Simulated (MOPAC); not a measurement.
## Grid calculation, with input and output: CH5FGaN (part 1 of 2)

CH5FGaN, computed with PM7, closed shell, dispersion built in (MOPAC 23.2.5).

The geometry comes from this level: GFN2-xTB.

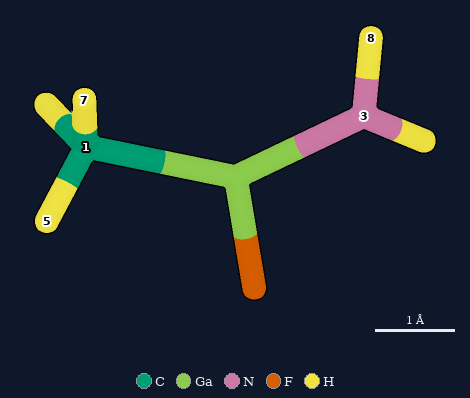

The structure as given in the input (stick view, seen at a tilt; atoms are numbered from 1 in the order of the input). Sticks mark near contacts. Bond lengths as drawn: C–Ga 2.02 Å, C–H 1.09 Å, F–Ga 1.66 Å, Ga–N 1.84 Å and H–N 1.01 to 1.02 Å.

Input (input.mop)
```
POINT1=4 STEP1=0.1 POINT2=4 GNORM=1 STEP2=40 PM7 AUX(PRECISION=6) T=10M THREADS=1
job CH5FGaN

C     0.000000  0    0.000000  0    0.000000  0   0   0   0
Ga    2.023179  1    0.000000  0    0.000000  0   1   0   0
N     1.840359  1  135.000760  1    0.000000  0   2   1   0
F     1.662000 -1  109.065260  1 -174.090550  1   2   3   1
H     1.090029  1  108.005620  1   30.996030  1   1   2   4
H     1.089682  1  108.861580  1  119.334700  1   1   5   2
H     1.088202  1  109.346940  1 -120.332300  1   1   6   5
H     1.011989  1  121.847820  1  154.990160  1   3   2   4
H     1.015237  1  108.872780  1  138.980000 -1   3   8   2
```

Machine: 1 thread of Arm Neoverse V1, 24 GiB of memory available, shared host.

Command:
```bash
mopac input.mop
```

Log
```
MOPAC v23.2.5
PM7 CALCULATION RESULTS

 *  PM7        - The PM7 Hamiltonian to be used
 *  STEP1      - FIRST STEP-SIZE IN GRID =   0.10
 *  STEP2      - SECOND STEP-SIZE IN GRID =  40.00
 *  POINT1     - NUMBER OF ROWS IN GRID =  4
 *  POINT2     - NUMBER OF COLUMNS IN GRID =  4
 *  THREADS=1  - MULTI-THREADING NOT USED
 *  GNORM      - EXIT WHEN GRADIENT NORM DROPS BELOW 1.000
 *  AUX        - OUTPUT AUXILIARY INFORMATION
POINT1=4 STEP1=0.1 POINT2=4 GNORM=1 STEP2=40 PM7 AUX(PRECISION=6) T=10M THREADS=1
 job CH5FGaN

  ATOM    CHEMICAL      BOND LENGTH      BOND ANGLE     TWIST ANGLE
 NUMBER    SYMBOL       (ANGSTROMS)      (DEGREES)       (DEGREES)
   (I)                     NA:I           NB:NA:I       NC:NB:NA:I       NA    NB    NC
     1       C          0.00000000       0.0000000       0.0000000        0     0     0
     2      Ga          2.02317900  *    0.0000000       0.0000000        1     0     0
     3       N          1.84035900  *  135.0007600  *    0.0000000        2     1     0
     4       F          1.66200000  +  109.0652600  * -174.0905500  *     2     3     1
     5       H          1.09002900  *  108.0056200  *   30.9960300  *     1     2     4
     6       H          1.08968200  *  108.8615800  *  119.3347000  *     1     5     2
     7       H          1.08820200  *  109.3469400  * -120.3323000  *     1     6     5
     8       H          1.01198900  *  121.8478200  *  154.9901600  *     3     2     4
     9       H          1.01523700  *  108.8727800  *  138.9800000  +     3     8     2

          CARTESIAN COORDINATES

    NO.       ATOM           X           Y           Z

     1         C          0.0000      0.0000      0.0000
     2        Ga          2.0232      0.0000      0.0000
     3         N          3.3245      1.3013      0.0000
     4         F          2.7441     -1.4887      0.1617
     5         H         -0.3369     -0.8258      0.6267
     6         H         -0.3715     -0.1522     -1.0130
     7         H         -0.3820      0.9429      0.3863
     8         H          3.1807      2.2004     -0.4417
     9         H          4.2676      0.9838     -0.2011

           Empirical Formula: C H5 N Ga F  =     9 atoms

      MOLECULAR POINT GROUP   :   C1

      RHF CALCULATION, NO. OF DOUBLY OCCUPIED LEVELS = 12

          DIAGONAL MATRIX USED AS START HESSIAN

 CYCLE:     1 TIME:   0.000 TIME LEFT: 10.00M  GRAD.:    37.219 HEAT: -72.54547
 CYCLE:     2 TIME:   0.000 TIME LEFT: 10.00M  GRAD.:    19.679 HEAT: -73.63159
 CYCLE:     3 TIME:   0.008 TIME LEFT: 10.00M  GRAD.:     5.965 HEAT: -74.09722
 CYCLE:     4 TIME:   0.000 TIME LEFT: 10.00M  GRAD.:     4.123 HEAT: -74.14550
 CYCLE:     5 TIME:   0.000 TIME LEFT: 10.00M  GRAD.:     3.356 HEAT: -74.23761
 CYCLE:     6 TIME:   0.000 TIME LEFT: 10.00M  GRAD.:     2.784 HEAT: -74.25590
 CYCLE:     7 TIME:   0.000 TIME LEFT: 10.00M  GRAD.:     1.461 HEAT: -74.27213
 CYCLE:     8 TIME:   0.008 TIME LEFT: 10.00M  GRAD.:     1.032 HEAT: -74.27616
 CYCLE:     9 TIME:   0.000 TIME LEFT: 10.00M  GRAD.:     0.616 HEAT: -74.28068

     GRADIENT =  0.61606 IS LESS THAN CUTOFF =  1.00000

 :         1.66200       138.98000           -74.280681         1   15
 RESTART FILE WRITTEN,      TIME LEFT: 10.00M  GRAD.:    25.915 HEAT: -72.01812
 RESTART FILE WRITTEN,      TIME LEFT: 10.00M  GRAD.:    14.461 HEAT: -73.15021
 RESTART FILE WRITTEN,      TIME LEFT: 10.00M  GRAD.:    10.876 HEAT: -73.96500
 RESTART FILE WRITTEN,      TIME LEFT: 10.00M  GRAD.:     8.503 HEAT: -74.15097
 RESTART FILE WRITTEN,      TIME LEFT: 10.00M  GRAD.:     6.606 HEAT: -74.58402
 RESTART FILE WRITTEN,      TIME LEFT: 10.00M  GRAD.:     5.802 HEAT: -74.66654
 RESTART FILE WRITTEN,      TIME LEFT: 10.00M  GRAD.:     1.842 HEAT: -74.74950
 RESTART FILE WRITTEN,      TIME LEFT: 10.00M  GRAD.:     1.178 HEAT: -74.75721
 RESTART FILE WRITTEN,      TIME LEFT: 10.00M  GRAD.:     1.051 HEAT: -74.76295
 RESTART FILE WRITTEN,      TIME LEFT: 10.00M  GRAD.:     0.852 HEAT: -74.76765

     GRADIENT =  0.85156 IS LESS THAN CUTOFF =  1.00000

 :         1.66200       178.98000           -74.767649         2   14
 RESTART FILE WRITTEN,      TIME LEFT: 10.00M  GRAD.:    25.688 HEAT: -71.92536
 RESTART FILE WRITTEN,      TIME LEFT: 10.00M  GRAD.:    11.118 HEAT: -73.70257
 RESTART FILE WRITTEN,      TIME LEFT: 10.00M  GRAD.:     4.147 HEAT: -74.28287
 RESTART FILE WRITTEN,      TIME LEFT: 10.00M  GRAD.:     2.414 HEAT: -74.31814
 RESTART FILE WRITTEN,      TIME LEFT: 10.00M  GRAD.:     1.920 HEAT: -74.33490
 RESTART FILE WRITTEN,      TIME LEFT: 10.00M  GRAD.:     1.534 HEAT: -74.34494
 RESTART FILE WRITTEN,      TIME LEFT: 10.00M  GRAD.:     0.761 HEAT: -74.35321

     GRADIENT =  0.76062 IS LESS THAN CUTOFF =  1.00000

 :         1.66200       218.98000           -74.353200         3   13
 RESTART FILE WRITTEN,      TIME LEFT: 10.00M  GRAD.:    59.421 HEAT: -60.06850
 RESTART FILE WRITTEN,      TIME LEFT: 10.00M  GRAD.:    14.690 HEAT: -65.05951
 RESTART FILE WRITTEN,      TIME LEFT: 10.00M  GRAD.:     2.749 HEAT: -65.81519
 RESTART FILE WRITTEN,      TIME LEFT: 10.00M  GRAD.:     3.041 HEAT: -65.93025
 RESTART FILE WRITTEN,      TIME LEFT: 10.00M  GRAD.:     2.938 HEAT: -65.99791
 RESTART FILE WRITTEN,      TIME LEFT: 10.00M  GRAD.:     1.952 HEAT: -66.04444
 RESTART FILE WRITTEN,      TIME LEFT: 10.00M  GRAD.:     1.214 HEAT: -66.06839
 RESTART FILE WRITTEN,      TIME LEFT: 10.00M  GRAD.:     0.895 HEAT: -66.07270

     GRADIENT =  0.89492 IS LESS THAN CUTOFF =  1.00000

 :         1.66200       258.98000           -66.072706         4   12
 RESTART FILE WRITTEN,      TIME LEFT: 10.00M  GRAD.:     2.419 HEAT: -70.61165
 RESTART FILE WRITTEN,      TIME LEFT: 10.00M  GRAD.:     1.716 HEAT: -70.64213
 RESTART FILE WRITTEN,      TIME LEFT: 10.00M  GRAD.:     1.132 HEAT: -70.65376
 RESTART FILE WRITTEN,      TIME LEFT: 10.00M  GRAD.:     0.615 HEAT: -70.65715

     GRADIENT =  0.61531 IS LESS THAN CUTOFF =  1.00000

 :         1.76200       258.98000           -70.657154         5   11
 RESTART FILE WRITTEN,      TIME LEFT: 10.00M  GRAD.:    46.356 HEAT: -71.73004
 RESTART FILE WRITTEN,      TIME LEFT: 10.00M  GRAD.:    15.536 HEAT: -76.26286
 RESTART FILE WRITTEN,      TIME LEFT: 10.00M  GRAD.:     7.876 HEAT: -78.21750
 RESTART FILE WRITTEN,      TIME LEFT: 10.00M  GRAD.:     5.500 HEAT: -78.54907
 RESTART FILE WRITTEN,      TIME LEFT: 10.00M  GRAD.:     1.161 HEAT: -78.79010
 RESTART FILE WRITTEN,      TIME LEFT: 10.00M  GRAD.:     0.769 HEAT: -78.79656

     GRADIENT =  0.76907 IS LESS THAN CUTOFF =  1.00000

 :         1.76200       218.98000           -78.796556         6   10
 RESTART FILE WRITTEN,      TIME LEFT: 10.00M  GRAD.:    23.610 HEAT: -76.38435
 RESTART FILE WRITTEN,      TIME LEFT: 10.00M  GRAD.:     8.902 HEAT: -78.88842
 RESTART FILE WRITTEN,      TIME LEFT: 10.00M  GRAD.:     3.166 HEAT: -79.15812
 RESTART FILE WRITTEN,      TIME LEFT: 10.00M  GRAD.:     1.328 HEAT: -79.20808
 RESTART FILE WRITTEN,      TIME LEFT: 10.00M  GRAD.:     0.788 HEAT: -79.21377

     GRADIENT =  0.78798 IS LESS THAN CUTOFF =  1.00000

 :         1.76200       178.98000           -79.213778         7    9
 RESTART FILE WRITTEN,      TIME LEFT: 10.00M  GRAD.:    27.609 HEAT: -76.01724
 RESTART FILE WRITTEN,      TIME LEFT: 10.00M  GRAD.:     4.699 HEAT: -78.48432
 RESTART FILE WRITTEN,      TIME LEFT: 10.00M  GRAD.:     2.126 HEAT: -78.71102
 RESTART FILE WRITTEN,      TIME LEFT: 10.00M  GRAD.:     1.094 HEAT: -78.72456
 RESTART FILE WRITTEN,      TIME LEFT: 10.00M  GRAD.:     0.491 HEAT: -78.72654

     GRADIENT =  0.49078 IS LESS THAN CUTOFF =  1.00000

 :         1.76200       138.98000           -78.726534         8    8
 RESTART FILE WRITTEN,      TIME LEFT: 10.00M  GRAD.:     2.283 HEAT: -75.81930
 RESTART FILE WRITTEN,      TIME LEFT: 10.00M  GRAD.:     0.894 HEAT: -75.84733

     GRADIENT =  0.89396 IS LESS THAN CUTOFF =  1.00000

 :         1.86200       138.98000           -75.847269         9    7
 RESTART FILE WRITTEN,      TIME LEFT: 10.00M  GRAD.:    25.713 HEAT: -73.12398
 RESTART FILE WRITTEN,      TIME LEFT: 10.00M  GRAD.:     4.788 HEAT: -76.17093
 RESTART FILE WRITTEN,      TIME LEFT: 10.00M  GRAD.:     1.803 HEAT: -76.29232
 RESTART FILE WRITTEN,      TIME LEFT: 10.00M  GRAD.:     0.624 HEAT: -76.30668

     GRADIENT =  0.62440 IS LESS THAN CUTOFF =  1.00000

 :         1.86200       178.98000           -76.306647        10    6
 RESTART FILE WRITTEN,      TIME LEFT: 10.00M  GRAD.:    25.721 HEAT: -73.21512
 RESTART FILE WRITTEN,      TIME LEFT: 10.00M  GRAD.:     4.316 HEAT: -75.71025
 RESTART FILE WRITTEN,      TIME LEFT: 10.00M  GRAD.:     1.923 HEAT: -75.90356
 RESTART FILE WRITTEN,      TIME LEFT: 10.00M  GRAD.:     1.231 HEAT: -75.91020
 RESTART FILE WRITTEN,      TIME LEFT: 10.00M  GRAD.:     1.109 HEAT: -75.91366
 RESTART FILE WRITTEN,      TIME LEFT: 10.00M  GRAD.:     0.458 HEAT: -75.91633

     GRADIENT =  0.45776 IS LESS THAN CUTOFF =  1.00000

 :         1.86200       218.98000           -75.916330        11    5
 RESTART FILE WRITTEN,      TIME LEFT: 10.00M  GRAD.:    59.289 HEAT: -61.57586
 RESTART FILE WRITTEN,      TIME LEFT: 10.00M  GRAD.:    12.421 HEAT: -67.07813
 RESTART FILE WRITTEN,      TIME LEFT: 10.00M  GRAD.:     3.611 HEAT: -67.74226
 RESTART FILE WRITTEN,      TIME LEFT: 10.00M  GRAD.:     2.577 HEAT: -67.90585
 RESTART FILE WRITTEN,      TIME LEFT: 10.00M  GRAD.:     1.794 HEAT: -67.97826
 RESTART FILE WRITTEN,      TIME LEFT: 10.00M  GRAD.:     0.908 HEAT: -68.00039

     GRADIENT =  0.90776 IS LESS THAN CUTOFF =  1.00000

 :         1.86200       258.98000           -68.000372        12    4
 RESTART FILE WRITTEN,      TIME LEFT: 10.00M  GRAD.:     2.997 HEAT: -60.81963
 RESTART FILE WRITTEN,      TIME LEFT: 10.00M  GRAD.:     0.901 HEAT: -60.88946

     GRADIENT =  0.90078 IS LESS THAN CUTOFF =  1.00000

 :         1.96200       258.98000           -60.889418        13    3
 RESTART FILE WRITTEN,      TIME LEFT: 10.00M  GRAD.:    46.484 HEAT: -61.43560
 RESTART FILE WRITTEN,      TIME LEFT: 10.00M  GRAD.:    14.958 HEAT: -65.40062
 RESTART FILE WRITTEN,      TIME LEFT: 10.00M  GRAD.:     6.720 HEAT: -67.11467
 RESTART FILE WRITTEN,      TIME LEFT: 10.00M  GRAD.:    13.995 HEAT: -68.00730
 RESTART FILE WRITTEN,      TIME LEFT: 10.00M  GRAD.:     5.726 HEAT: -68.41303
 RESTART FILE WRITTEN,      TIME LEFT: 10.00M  GRAD.:     1.387 HEAT: -68.48055
 RESTART FILE WRITTEN,      TIME LEFT: 10.00M  GRAD.:     0.641 HEAT: -68.49302

     GRADIENT =  0.64110 IS LESS THAN CUTOFF =  1.00000

 :         1.96200       218.98000           -68.492995        14    2
 RESTART FILE WRITTEN,      TIME LEFT: 10.00M  GRAD.:    24.306 HEAT: -65.77240
 RESTART FILE WRITTEN,      TIME LEFT: 10.00M  GRAD.:     4.803 HEAT: -68.55818
 RESTART FILE WRITTEN,      TIME LEFT: 10.00M  GRAD.:     2.454 HEAT: -68.78684
 RESTART FILE WRITTEN,      TIME LEFT: 10.00M  GRAD.:     0.819 HEAT: -68.83108

     GRADIENT =  0.81935 IS LESS THAN CUTOFF =  1.00000

 :         1.96200       178.98000           -68.830898        15    1
 RESTART FILE WRITTEN,      TIME LEFT: 10.00M  GRAD.:    27.645 HEAT: -65.54567
 RESTART FILE WRITTEN,      TIME LEFT: 10.00M  GRAD.:     7.054 HEAT: -68.12117
 RESTART FILE WRITTEN,      TIME LEFT: 10.00M  GRAD.:     1.720 HEAT: -68.42588
 RESTART FILE WRITTEN,      TIME LEFT: 10.00M  GRAD.:     0.640 HEAT: -68.43217

     GRADIENT =  0.63971 IS LESS THAN CUTOFF =  1.00000

 :         1.96200       138.98000           -68.432177        16    0

       FIRST VARIABLE   SECOND VARIABLE FUNCTION
 :         1.66200       138.98000      -74.280681
 POINT1=4 STEP1=0.1 POINT2=4 GNORM=1 STEP2=40 PM7 AUX(PRECISION=6) T=10M THREADS=1
 job CH5FGaN

  C     0.00000000 +0    0.0000000 +0    0.0000000 +0     0     0     0
 Ga     1.94811345 +1    0.0000000 +0    0.0000000 +0     1     0     0
  N     1.84051049 +1  132.1538391 +1    0.0000000 +0     2     1     0
  F     1.66200000 -1  108.8030224 +1 -174.2670718 +1     2     3     1
  H     1.09385662 +1  110.1149163 +1   30.6883294 +1     1     2     4
  H     1.09232161 +1  108.0157883 +1  120.8763685 +1     1     5     2
  H     1.09225644 +1  108.5727546 +1 -117.4795859 +1     1     6     5
  H     0.99416786 +1  119.1962520 +1  150.7189591 +1     3     2     4
  H     0.99821148 +1  110.2540299 +1  138.9800000 -1     3     8     2

       FIRST VARIABLE   SECOND VARIABLE FUNCTION
 :         1.66200       178.98000      -74.767649
 POINT1=4 STEP1=0.1 POINT2=4 GNORM=1 STEP2=40 PM7 AUX(PRECISION=6) T=10M THREADS=1
 job CH5FGaN

  C     0.00000000 +0    0.0000000 +0    0.0000000 +0     0     0     0
 Ga     1.94718212 +1    0.0000000 +0    0.0000000 +0     1     0     0
  N     1.81212761 +1  132.0526900 +1    0.0000000 +0     2     1     0
  F     1.66200000 -1  108.3095224 +1  179.2867044 +1     2     3     1
  H     1.09396292 +1  110.0718992 +1   31.5794561 +1     1     2     4
  H     1.09242763 +1  108.0347691 +1  120.5828547 +1     1     5     2
  H     1.09124434 +1  108.5965230 +1 -117.5415729 +1     1     6     5
  H     0.98678517 +1  124.3637946 +1  178.7326822 +1     3     2     4
  H     0.98983418 +1  113.0794447 +1  178.9800000 -1     3     8     2

       FIRST VARIABLE   SECOND VARIABLE FUNCTION
 :         1.66200       218.98000      -74.353200
 POINT1=4 STEP1=0.1 POINT2=4 GNORM=1 STEP2=40 PM7 AUX(PRECISION=6) T=10M THREADS=1
 job CH5FGaN
```

Cost: the MOPAC run behind this (9 atoms in its input) took 0.32 s on one thread of Arm Neoverse V1. The machine was shared, so the time is rough.
